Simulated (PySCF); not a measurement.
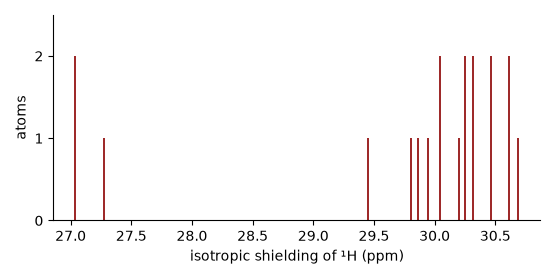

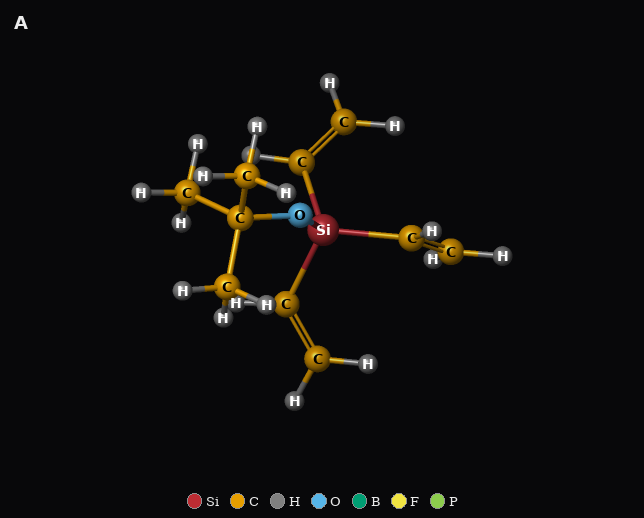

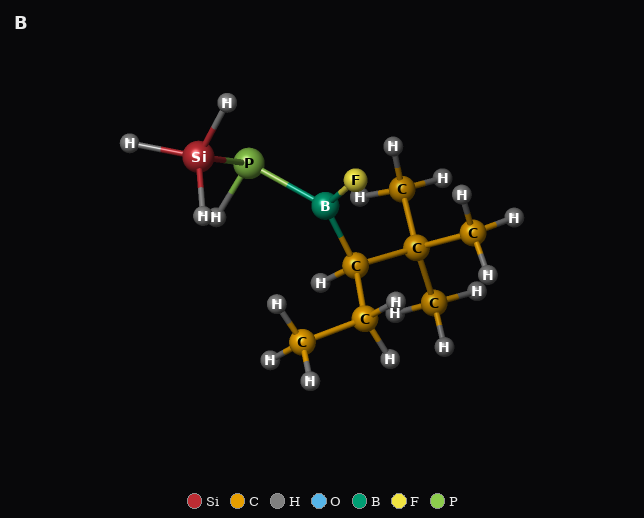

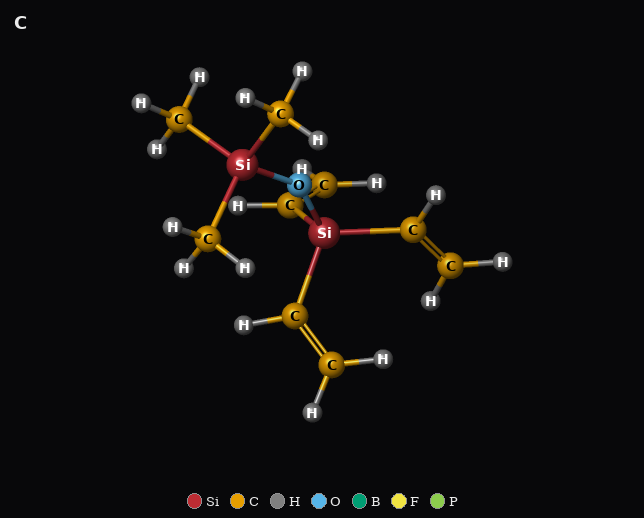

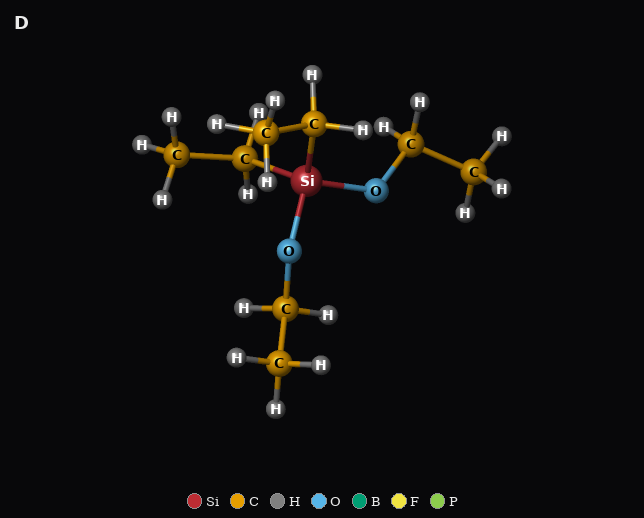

The sticks are computed shieldings of one of the molecules, for one fixed geometry (PBE0-D3(BJ)/def2-SVP) with near-equal lines merged to their mean. Low shielding means a high chemical shift. Method: GIAO PBE0/pcSseg-1 NMR shielding, non-relativistic, gas phase (PySCF 2.14.0).

**Which molecule gives this pattern?**

B, `CC[C@@H](B(F)P[SiH3])C(C)(C)C`. Its 19 H atoms give lines at 27.04 (2 atoms), 27.28, 29.45, 29.80, 29.86, 29.95, 30.04 (2 atoms), 30.20, 30.25 (2 atoms), 30.31 (2 atoms), 30.47 (2 atoms), 30.61 (2 atoms), 30.69 ppm.

Run times: 4 timed runs behind this (PBE0/pcSseg-1 NMR shielding; inputs of 30 to 31 atoms) needed 39 s to 1.7 min of wall time each, on 2 threads of various AMD EPYC and Intel Xeon processors. The hosts were shared with other jobs, which can slow a run.
